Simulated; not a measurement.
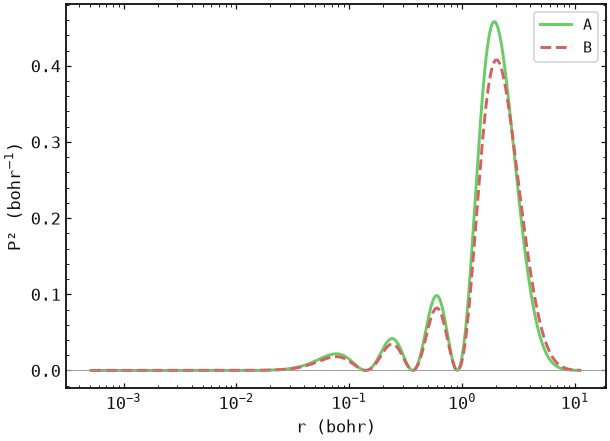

The neutral einsteinium atom was computed in two configurations: [Rn] 5f8 6d3 7s2; [Rn] 5f9 6d2 7s2. The calculation used the in-house radial solver at this level: scalar-relativistic Kohn-Sham, r2SCAN, spin-unpolarised, spherical densities, finite nucleus.

The plot shows P² of the 6d orbital in both runs (large components where relativistic).

> Which curve belongs to which run?

A is [Rn] 5f8 6d3 7s2 (⟨r⟩ = 2.60 bohr, eigenvalue −3.48 eV); B is [Rn] 5f9 6d2 7s2 (⟨r⟩ = 2.82 bohr, eigenvalue −2.56 eV). The orbital is smaller where the other electrons screen the nucleus less.

Cost: two timed runs behind this took 0.15 s of wall time each, on one thread (processor not recorded).
